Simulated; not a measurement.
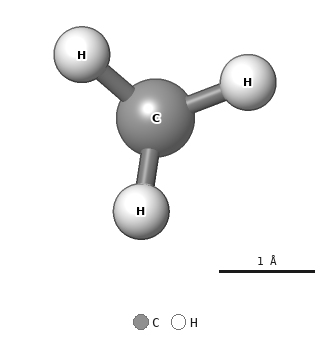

**Figure 1.** The starting structure (ball-and-stick view, seen on its broad side).

Run report: CH$_{3}$, geometry relaxation

CH$_{3}$, multiplicity 2, computed with PBE0/def2-SVP, UKS.

**Input**
```yaml
crystal:
  periodic: [false, false, false]
  atoms:
    - {symbol: C, position_ang: [-0.239600, 0.658600, -1.338700]}
    - {symbol: H, position_ang: [-0.050800, 1.733700, -1.344200]}
    - {symbol: H, position_ang: [-1.260100, 0.490800, -1.696400]}
    - {symbol: H, position_ang: [0.443500, 0.177300, -2.042300]}
basis:
  gaussian:
    orbitals: def2-SVP
magnetization:
  spin_polarized: true
  initial_magnetization: 1
hamiltonian:
  xc: {name: PBE0}
relax: {}
```

Run as:
```bash
dft run in.yaml --threads 1 --pin off --max-ram 3480MiB --events-out events.jsonl --progress --plain --runs-dir runs
```

**The program's output**
```
The last accepted step is kept in runs//last_step.txt (removed where the run ends without a failure and the disk answers)
Functional definition: PBE0
  name "PBE0"
  parameter a = 0.25
  parameter kappa = 0.804
  parameter beta = 0.06672455060314922
  exchange = (1 - a)*pbe_x(kappa = kappa, mu = beta*pi^2/3) + a*exact_x
  correlation = pbe_c(beta = beta)
326 factors; integrals over basis functions are off by at most 3.6e-4 eV
mean field evaluation 1: about -1079.6803 eV, gradient 1.8e1 eV
mean field evaluation 2: about -1079.9990 eV, gradient 1.6e1 eV
mean field evaluation 4: about -1081.4052 eV, gradient 1.9e-1 eV
mean field evaluation 8: about -1081.4041 eV, gradient 1.4e-3 eV
mean field -1081.40408164 eV, -39.7408669981 hartree, gradient 4.6e-5 eV, S^2 0.753012; 0 other end points of the search recorded, 0 dependent functions left out
the calculation of the forces begins
reference -1081.40409723 eV, -39.7408675712 hartree; 5, 4 occupied and 24, 25 virtual orbitals, 326 factors
relax step   1: F+E_penalty+E_count = -1081.40408164 eV  Δ(F+E_penalty+E_count) = +0.000e0 eV  max|allowed force component| = 1.912e0 eV/Å  Δτ_max = 0.0000 Å  (20 SCF iters, accepted)
these checks for a lower state are left out or cut short: starts, cluster_reference, orbital_swaps, neighbouring_geometries, increment
326 factors; integrals over basis functions are off by at most 4.1e-4 eV
mean field evaluation 16: about -1081.6618 eV, gradient 3.5e-4 eV
mean field -1081.66180414 eV, -39.7503381253 hartree, gradient 7.3e-6 eV, S^2 0.754016; 0 other end points of the search recorded, 0 dependent functions left out
the calculation of the forces begins
reference -1081.66182028 eV, -39.7503387184 hartree; 5, 4 occupied and 24, 25 virtual orbitals, 326 factors
relax step   2: F+E_penalty+E_count = -1081.66180414 eV  Δ(F+E_penalty+E_count) = -2.577e-1 eV  max|allowed force component| = 9.198e-1 eV/Å  Δτ_max = 0.1360 Å  (24 SCF iters, accepted)
these checks for a lower state are left out or cut short: starts, cluster_reference, orbital_swaps, neighbouring_geometries, increment
326 factors; integrals over basis functions are off by at most 3.8e-4 eV
mean field -1081.74085147 eV, -39.7532430611 hartree, gradient 2.6e-5 eV, S^2 0.754466; 0 other end points of the search recorded, 0 dependent functions left out
the calculation of the forces begins
reference -1081.74086772 eV, -39.7532436583 hartree; 5, 4 occupied and 24, 25 virtual orbitals, 326 factors
relax step   3: F+E_penalty+E_count = -1081.74085147 eV  Δ(F+E_penalty+E_count) = -7.905e-2 eV  max|allowed force component| = 1.541e-2 eV/Å  Δτ_max = 0.1473 Å  (23 SCF iters, accepted)
these checks for a lower state are left out or cut short: starts, cluster_reference, orbital_swaps, neighbouring_geometries, increment
326 factors; integrals over basis functions are off by at most 3.8e-4 eV
mean field evaluation 32: about -1081.7409 eV, gradient 1.1e-5 eV
mean field -1081.74092599 eV, -39.7532457996 hartree, gradient 1.1e-5 eV, S^2 0.754462; 0 other end points of the search recorded, 0 dependent functions left out
the calculation of the forces begins
reference -1081.74094224 eV, -39.7532463969 hartree; 5, 4 occupied and 24, 25 virtual orbitals, 326 factors
relax step   4: F+E_penalty+E_count = -1081.74092599 eV  Δ(F+E_penalty+E_count) = -7.452e-5 eV  max|allowed force component| = 2.841e-3 eV/Å  Δτ_max = 0.0060 Å  (20 SCF iters, accepted)
```

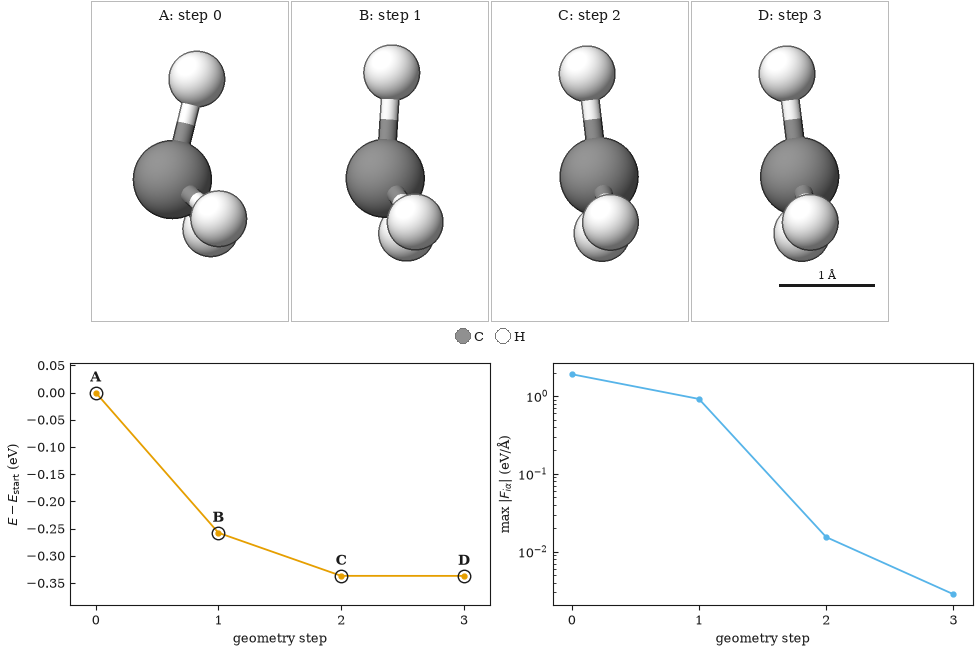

**Figure 2.** Frames of the relaxation (ball-and-stick view, seen at an oblique angle) above the curves, on which the letters mark them (the first geometry is step 0 here and step 1 in the log).

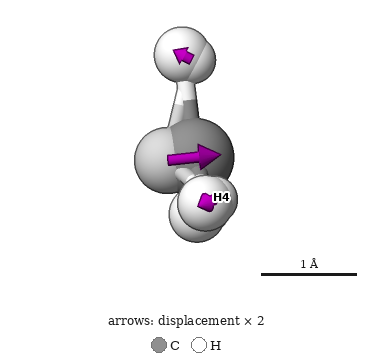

**Figure 3.** Start (faint) and end (solid) with the displacements as pink arrows, magnified 2 times (ball-and-stick view, seen at an oblique angle). The two geometries are laid on each other by the best rigid fit. The largest move after the best rigid fit is that of C1, 0.29 Å. Largest moves by element: C 0.29 Å, H 0.12 Å. Among the angles that change: H2–C1–H3 108.1° → 120.0°, H2–C1–H4 108.8° → 120.0°. Over 3 geometry steps the energy falls by 0.337 eV. The largest force component goes from 1.9 to 0.0028 eV/Å. (Atoms are counted from 1 in the order of the input.)

```
326 factors; integrals over basis functions are off by at most 3.8e-4 eV
mean field -1081.74092599 eV, -39.7532457996 hartree, gradient 1.1e-5 eV, S^2 0.754462; 1 other end points of the search recorded, 0 dependent functions left out
the calculation of the forces begins
reference -1081.74094224 eV, -39.7532463969 hartree; 5, 4 occupied and 24, 25 virtual orbitals, 326 factors
Total energy: -1081.74094224 eV, -39.7532463969 hartree
Atom 0 at    -0.276720     0.765008    -1.605176 Å, force    -0.000121     0.000206    -0.000595 eV/Å
Atom 1 at    -0.021016     1.757581    -1.233668 Å, force     0.000754     0.002676     0.001226 eV/Å
Atom 2 at    -1.315675     0.434593    -1.606984 Å, force    -0.002841    -0.000987     0.000194 eV/Å
Atom 3 at     0.506411     0.103217    -1.975772 Å, force     0.002208    -0.001895    -0.000824 eV/Å
Dipole moment:    -0.000018     0.000056    -0.000138 e Å
```

**Trajectory as extended XYZ (Å, eV, eV/Å), 4 frames, from step=1 to step=4**
```
4
Properties=species:S:1:pos:R:3:forces:R:3 step=1 energy=-1081.40408
C    -0.2396    0.6586   -1.3387   -0.3529   0.6990  -1.9122
H    -0.0508    1.7337   -1.3442    0.2361   0.2372   0.7924
H    -1.2601    0.4908   -1.6964   -0.3700  -0.3971   0.6610
H     0.4435    0.1773   -2.0423    0.4867  -0.5391   0.4589
4
Properties=species:S:1:pos:R:3:forces:R:3 step=2 energy=-1081.66180
C    -0.2582    0.7078   -1.4641   -0.1440   0.3547  -0.9198
H    -0.0258    1.7820   -1.2787   -0.1161  -0.7354   0.0730
H    -1.3273    0.4519   -1.6540    0.7078   0.0882   0.3099
H     0.5044    0.1187   -2.0248   -0.4477   0.2925   0.5369
4
Properties=species:S:1:pos:R:3:forces:R:3 step=3 energy=-1081.74085
C    -0.2760    0.7627   -1.5996   -0.0018   0.0064  -0.0154
H    -0.0212    1.7587   -1.2354   -0.0021  -0.0127   0.0012
H    -1.3163    0.4352   -1.6088    0.0117   0.0014   0.0052
H     0.5064    0.1037   -1.9778   -0.0077   0.0050   0.0091
4
Properties=species:S:1:pos:R:3:forces:R:3 step=4 energy=-1081.74093
C    -0.2767    0.7650   -1.6052   -0.0001   0.0002  -0.0006
H    -0.0210    1.7576   -1.2337    0.0008   0.0027   0.0012
H    -1.3157    0.4346   -1.6070   -0.0028  -0.0010   0.0002
H     0.5064    0.1032   -1.9758    0.0022  -0.0019  -0.0008
```

**Summary**

```csv
quantity,value
outcome,converged
total energy,−39.753246 hartree
basis functions,29
largest force,0.003 eV/Å
⟨S²⟩,0.754
SCF solution under orbital rotations,stable
dipole moment,0.00 D
hardware,"1 thread of Intel Xeon (Sapphire Rapids), 32 GiB of memory available, shared host"
wall time,1.6 s
peak memory,0.11 GiB
```
